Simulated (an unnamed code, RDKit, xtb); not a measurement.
# C5H5ClO2Si: ranking a sample of isomers, part 2 of 2

A sample of isomers of C5H5ClO2Si is drawn. Aim: find which of them has the lowest free energy at 298.15 K, then its properties. The sample is small against all isomers, and the most stable one of this formula need not be in it.

xtb, the unnamed code and PySCF; isolated molecules. Earlier steps stand in the parts before.

## (7) Are they minima? Harmonic frequencies

The lowest few in one piece go on as finalists. In this search the thermal terms come from GFN2-xTB at its own nearest minimum. The first, c770a:

start.xyz

```xyz
14
c770a
C     -1.307242    -0.936394     1.424448
C     -0.313520    -1.781727     0.694340
C      0.524744    -1.023619    -0.040919
C      0.170979     0.420263     0.126068
C     -1.010360     0.510281     1.069865
Cl     2.065826    -3.602198    -1.066070
O     -2.173377    -1.344561     2.152552
O      0.751090     1.328654    -0.414993
Si     1.949123    -1.537007    -1.144729
H     -0.308657    -2.871055     0.778725
H      1.686753    -1.122064    -2.546737
H      3.222387    -0.962344    -0.639625
H     -1.875262     0.994308     0.589680
H     -0.767222     1.103560     1.965354
```

The run is started by

```
$ xtb start.xyz --gfn 2 --ohess tight
```

Log, cut to the lines that bear on the results:

```text
* xtb version 6.7.1
[...]
          :  # basis functions                  53          :
[...]
          :  # electrons                        48          :
[...]
          :  Hamiltonian                  GFN2-xTB          :
[...]
          :  net charge                          0          :
          :  unpaired electrons                  0          :
[...]
   *** convergence criteria satisfied after 15 iterations ***
[...]
   *** GEOMETRY OPTIMIZATION CONVERGED AFTER 7 ITERATIONS ***
[...]
   *** convergence criteria satisfied after 3 iterations ***
[...]
         ::                     SUMMARY                     ::
         :::::::::::::::::::::::::::::::::::::::::::::::::::::
         :: total energy             -27.675739176128 Eh    ::
         :: gradient norm              0.000143546478 Eh/a0 ::
         :: HOMO-LUMO gap              1.946207249589 eV    ::
         ::.................................................::
         :: SCC energy               -27.956132197218 Eh    ::
         :: -> isotropic ES            0.063586111907 Eh    ::
         :: -> anisotropic ES          0.000913081712 Eh    ::
         :: -> anisotropic XC          0.004630695268 Eh    ::
         :: -> dispersion             -0.012483815212 Eh    ::
         :: repulsion energy           0.280393021090 Eh    ::
         :: add. restraining           0.000000000000 Eh    ::
         :: total charge              -0.000000000000 e     ::
         :::::::::::::::::::::::::::::::::::::::::::::::::::::
[...]
        24        2.0000           -0.4107252             -11.1764 (HOMO)
        25                         -0.3392033              -9.2302 (LUMO)
[...]
molecular dipole:
                 x           y           z       tot (Debye)
 q only:        0.564       0.136      -0.464
   full:        0.416       0.172      -0.348       1.446
molecular quadrupole (traceless):
[...]
          | TOTAL ENERGY              -27.675739176148 Eh   |
          | TOTAL ENTHALPY            -27.580670736634 Eh   |
          | TOTAL FREE ENERGY         -27.627693190606 Eh   |
          | GRADIENT NORM               0.000143564330 Eh/α |
[...]
```

## (8) Zero-point energy and free-energy terms

As xtb prints them, at 298.15 K, with its own treatment of low modes:

```
label                    SMILES     spin  lowest mode (cm⁻¹)  zero-point (kcal/mol)  G − E (kcal/mol)
c770a  O=C1C=C([SiH2]Cl)C(=O)C1  singlet                  29                   52.9              30.1
c167b    O=C(Cl)c1cc([SiH3])co1  singlet                  39                   51.6              28.9
c826b    O=C(Cl)c1ccc([SiH3])o1  singlet                  30                   51.5              28.9
```

## (9) Energies at the top level

Single points at CCSD(T)/def2-SVP + MP2/def2-TZVPP - MP2/def2-SVP on the refined geometries decide the order.

c770a, CCSD(T)/def2-SVP:

input.yaml

```yaml
crystal:
  periodic: [false, false, false]
  atoms:
    - symbol: C
      position_ang: [-1.307242, -0.936394, 1.424448]
    - symbol: C
      position_ang: [-0.313520, -1.781727, 0.694340]
    - symbol: C
      position_ang: [0.524744, -1.023619, -0.040919]
    - symbol: C
      position_ang: [0.170979, 0.420263, 0.126068]
    - symbol: C
      position_ang: [-1.010360, 0.510281, 1.069865]
    - symbol: Cl
      position_ang: [2.065826, -3.602198, -1.066070]
    - symbol: O
      position_ang: [-2.173377, -1.344561, 2.152552]
    - symbol: O
      position_ang: [0.751090, 1.328654, -0.414993]
    - symbol: Si
      position_ang: [1.949123, -1.537007, -1.144729]
    - symbol: H
      position_ang: [-0.308657, -2.871055, 0.778725]
    - symbol: H
      position_ang: [1.686753, -1.122064, -2.546737]
    - symbol: H
      position_ang: [3.222387, -0.962344, -0.639625]
    - symbol: H
      position_ang: [-1.875262, 0.994308, 0.589680]
    - symbol: H
      position_ang: [-0.767222, 1.103560, 1.965354]
basis:
  gaussian:
    orbitals: def2-SVP
correlation:
  method: ccsd_t
  frozen_orbitals: {Si: 5, C: 1, H: 0, O: 1, Cl: 5}
```

The run is started by

```
$ dft run input.yaml --threads 4 --pin off --max-ram 7830MiB --events-out events.jsonl --progress --plain --runs-dir runs
```

Log, cut to the lines that bear on the results:

```text
Warning: RAYON_NUM_THREADS=4 ignored (pool sized by the plan → 4); use --threads N
Functional definition: HF
  name "HF"
[...]
1569 factors; integrals over basis functions are off by at most 1.2e-3 eV
[...]
mean field -29659.21169664 eV, -1089.9559261157 hartree, gradient 2.6e-6 eV, S^2 0.000000; 0 other end points of the search recorded, 0 dependent functions left out; unrestricted orbitals would lower it
17 core orbitals not correlated: weight in the atoms' cores, before any rotation towards them, 1.000 or more for the frozen orbitals, at most 0.000 for the correlated occupied ones
reference -29659.21169664 eV, -1089.9559261157 hartree; 24, 24 occupied and 118, 118 virtual orbitals, 1569 factors
second order -33.09890055 eV of doubles, -0.00000000 eV of singles
cycle   1  -33.44592657 eV  change   -3.5e-1 eV  update   1.6e-1
[...]
cycle  10  -34.65345351 eV  change   -3.7e-5 eV  update   2.0e-5
perturbative correction -1.27848069 eV, -0.0469832989 hartree
Total energy: -29695.14363084 eV, -1091.2764003422 hartree
```

It took 52 s on 4 threads of Arm Neoverse V1, shared host; peak memory 1.6 GiB.

## (10) c770a at MP2/def2-TZVPP

input.yaml

```yaml
crystal:
  periodic: [false, false, false]
  atoms:
    - {symbol: C, position_ang: [-1.307242, -0.936394, 1.424448]}
    - {symbol: C, position_ang: [-0.313520, -1.781727, 0.694340]}
    - {symbol: C, position_ang: [0.524744, -1.023619, -0.040919]}
    - {symbol: C, position_ang: [0.170979, 0.420263, 0.126068]}
    - {symbol: C, position_ang: [-1.010360, 0.510281, 1.069865]}
    - {symbol: Cl, position_ang: [2.065826, -3.602198, -1.066070]}
    - {symbol: O, position_ang: [-2.173377, -1.344561, 2.152552]}
    - {symbol: O, position_ang: [0.751090, 1.328654, -0.414993]}
    - {symbol: Si, position_ang: [1.949123, -1.537007, -1.144729]}
    - {symbol: H, position_ang: [-0.308657, -2.871055, 0.778725]}
    - {symbol: H, position_ang: [1.686753, -1.122064, -2.546737]}
    - {symbol: H, position_ang: [3.222387, -0.962344, -0.639625]}
    - {symbol: H, position_ang: [-1.875262, 0.994308, 0.589680]}
    - {symbol: H, position_ang: [-0.767222, 1.103560, 1.965354]}
basis:
  gaussian:
    orbitals: def2-TZVPP
correlation:
  method: mp2
  frozen_orbitals: {Si: 5, C: 1, H: 0, O: 1, Cl: 5}
```

The run is started by

```
$ dft run input.yaml --threads 4 --pin off --max-ram 7830MiB --events-out events.jsonl --progress --plain --runs-dir runs
```

Log:

```text
Warning: RAYON_NUM_THREADS=4 ignored (pool sized by the plan → 4); use --threads N
[... 2 set-up lines as earlier in the session ...]
  exchange = exact_x
  correlation = 0
2277 factors; integrals over basis functions are off by at most 9.5e-4 eV
mean field evaluation 1: about -29670.2076 eV, gradient 5.1e1 eV
mean field evaluation 2: about -29670.7065 eV, gradient 5.1e1 eV
mean field evaluation 4: about -29676.9105 eV, gradient 7.3e0 eV
mean field evaluation 8: about -29677.1102 eV, gradient 6.6e-1 eV
mean field evaluation 16: about -29677.1136 eV, gradient 1.9e-6 eV
mean field -29677.11359686 eV, -1090.6138088145 hartree, gradient 1.8e-6 eV, S^2 0.000000; 0 other end points of the search recorded, 0 dependent functions left out; unrestricted orbitals would lower it
17 core orbitals not correlated: weight in the atoms' cores, before any rotation towards them, 1.000 or more for the frozen orbitals, at most 0.000 for the correlated occupied ones
reference -29677.11359686 eV, -1090.6138088145 hartree; 24, 24 occupied and 330, 330 virtual orbitals, 2277 factors
second order -41.55267141 eV of doubles, -0.00000000 eV of singles
Total energy: -29718.66626827 eV, -1092.1408413235 hartree
```

Run time: 17 s. Hardware: 4 threads of Arm Neoverse V1, shared host; peak memory 1.5 GiB.

## (11) c167b at CCSD(T)/def2-SVP

input.yaml

```yaml
basis:
  gaussian:
    orbitals: def2-SVP
crystal:
  periodic: [false, false, false]
  atoms:
    - {symbol: C, position_ang: [-2.232792, -0.744347, 1.855169]}
    - {symbol: C, position_ang: [-1.081454, -0.605582, 0.974729]}
    - {symbol: C, position_ang: [0.014013, -1.388501, 0.710476]}
    - {symbol: C, position_ang: [0.793261, -0.691384, -0.263528]}
    - {symbol: C, position_ang: [0.085031, 0.464564, -0.499986]}
    - {symbol: Cl, position_ang: [-2.176886, -2.276179, 2.776134]}
    - {symbol: O, position_ang: [-3.124423, 0.026916, 1.986168]}
    - {symbol: O, position_ang: [-1.029271, 0.525622, 0.229702]}
    - {symbol: Si, position_ang: [2.407147, -1.194416, -1.060372]}
    - {symbol: H, position_ang: [0.222285, -2.351680, 1.170671]}
    - {symbol: H, position_ang: [2.810098, -0.119500, -2.014161]}
    - {symbol: H, position_ang: [3.467353, -1.368300, -0.023891]}
    - {symbol: H, position_ang: [2.244575, -2.482898, -1.796514]}
    - {symbol: H, position_ang: [0.268924, 1.312012, -1.157971]}
correlation:
  method: ccsd_t
  frozen_orbitals: {Si: 5, C: 1, H: 0, O: 1, Cl: 5}
```

The run is started by

```
$ dft run input.yaml --threads 4 --pin off --max-ram 7830MiB --events-out events.jsonl --progress --plain --runs-dir runs
```

Log, cut to the lines that bear on the results:

```text
Warning: RAYON_NUM_THREADS=4 ignored (pool sized by the plan → 4); use --threads N
[... 2 set-up lines as earlier in the session ...]
[...]
1572 factors; integrals over basis functions are off by at most 1.2e-3 eV
[...]
mean field -29657.21079828 eV, -1089.8823944573 hartree, gradient 2.2e-6 eV, S^2 0.000000; 0 other end points of the search recorded, 0 dependent functions left out; unrestricted orbitals would lower it
17 core orbitals not correlated: weight in the atoms' cores, before any rotation towards them, 1.000 or more for the frozen orbitals, at most 0.000 for the correlated occupied ones
reference -29657.21079828 eV, -1089.8823944573 hartree; 24, 24 occupied and 118, 118 virtual orbitals, 1572 factors
second order -33.73147296 eV of doubles, -0.00000000 eV of singles
cycle   1  -33.77781112 eV  change   -4.6e-2 eV  update   1.6e-1
[...]
cycle  10  -35.04941581 eV  change   -3.0e-5 eV  update   2.3e-5
perturbative correction -1.38045621 eV, -0.0507308300 hartree
Total energy: -29693.64067030 eV, -1091.2211675611 hartree
```

Run time: 51 s. Hardware: 4 threads of Arm Neoverse V1, shared host; peak memory 1.6 GiB.

For c770a, c167b, c826b the log finds that unrestricted Hartree-Fock orbitals lie lower, a sign to watch the closed-shell reference there.

## (12) Free energies and the winner

Energies in kcal/mol from c770a; G adds the thermal terms to the CCSD(T)/def2-SVP + MP2/def2-TZVPP - MP2/def2-SVP energy. The columns left of the relaxed level are at the tight-binding geometries.

```
label                    SMILES     spin  GFN2-xTB  HF/STO-3G  r2SCAN-D4/def2-SVP  PBE0-D3(BJ)/def2-SVP  HF/def2-SVP  MP2/def2-SVP  CCSD(T)/def2-SVP + MP2/def2-TZVPP - MP2/def2-SVP     G  share at equilibrium     T1
c770a  O=C1C=C([SiH2]Cl)C(=O)C1  singlet       0.0        0.0                 0.0                   0.0          0.0           0.0                                               0.0   0.0               100.0 %  0.015
c167b    O=C(Cl)c1cc([SiH3])co1  singlet      13.4       30.5                30.0                  32.3         46.1          31.6                                              36.2  35.0               < 0.1 %  0.015
c826b    O=C(Cl)c1ccc([SiH3])o1  singlet      11.7       29.2                30.4                  33.4         47.8          32.6                                              37.1  35.9               < 0.1 %  0.015
```

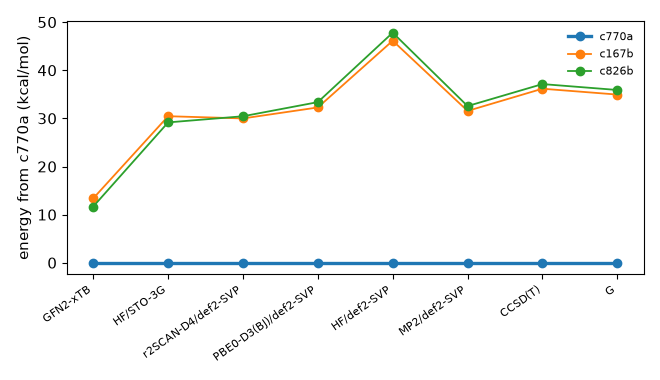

The finalists at each level, measured from c770a.

Lowest found: c770a, `O=C1C=C([SiH2]Cl)C(=O)C1`, a singlet. Bond lengths: C1–C2 1.495 Å, C2–C3 1.348 Å, C3–C4 1.496 Å, C1–C5 1.519 Å, C4–C5 1.515 Å, C1–O7 1.203 Å, C4–O8 1.206 Å, C3–Si9 1.874 Å, Cl6–Si9 2.070 Å, C2–H10 1.093 Å, Si9–H11 1.485 Å, Si9–H12 1.485 Å, C5–H13 1.101 Å, C5–H14 1.101 Å. Some angles: C1–C2–C3 111.2°, C2–C1–C5 107.1°, C2–C1–O7 125.6°, C5–C1–O7 127.2°, C2–C3–C4 109.6°, C2–C3–Si9 129.8°, C4–C3–Si9 120.7°, C3–C4–C5 108.1°, C3–C4–O8 124.3°, C5–C4–O8 127.6°.

```xyz
14

C    -1.3072   -0.9364    1.4244
C    -0.3135   -1.7817    0.6943
C     0.5247   -1.0236   -0.0409
C     0.1710    0.4203    0.1261
C    -1.0104    0.5103    1.0699
Cl    2.0658   -3.6022   -1.0661
O    -2.1734   -1.3446    2.1526
O     0.7511    1.3287   -0.4150
Si    1.9491   -1.5370   -1.1447
H    -0.3087   -2.8711    0.7787
H     1.6868   -1.1221   -2.5467
H     3.2224   -0.9623   -0.6396
H    -1.8753    0.9943    0.5897
H    -0.7672    1.1036    1.9654
```

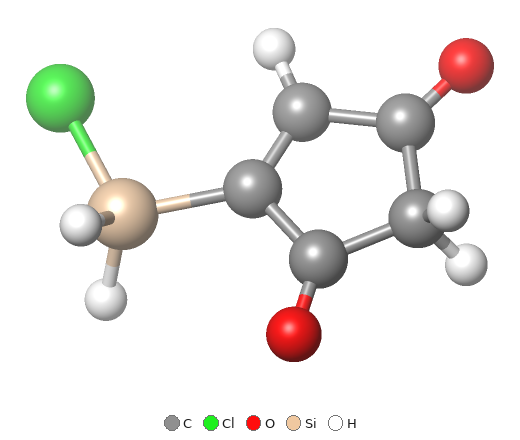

The lowest structure found, seen from a chosen angle (carbon grey, chlorine green, oxygen red, silicon light orange, hydrogen white).

## (13) Summary of results

This closing draws on all 2 parts.

| quantity | value |
| --- | --- |
| lowest structure found | O=C1C=C([SiH2]Cl)C(=O)C1, singlet |
| next finalist | O=C(Cl)c1cc([SiH3])co1, singlet, 35.0 kcal/mol higher in G |
| share at equilibrium, among the finalists | 100.0 % |
| funnel | 6 starts, 6 minima at GFN2-xTB, 7 screening runs, 3 relaxed, 3 ranked |

The lowest structure found is `O=C1C=C([SiH2]Cl)C(=O)C1`. The margin of 35.0 kcal/mol over the next finalist is beyond the usual error of the last level; it says nothing of structures that weren't ranked. GFN2-xTB, HF/STO-3G, r2SCAN-D4/def2-SVP, PBE0-D3(BJ)/def2-SVP, HF/def2-SVP and MP2/def2-SVP already put its bonding pattern lowest among the structures in one piece. The search is not exhaustive (a finite list of starts, one conformer a finalist), so a lower isomer can't be ruled out. Only 4 drawn patterns were tried, so whole families of isomers are missing, and the result ranks this sample alone.
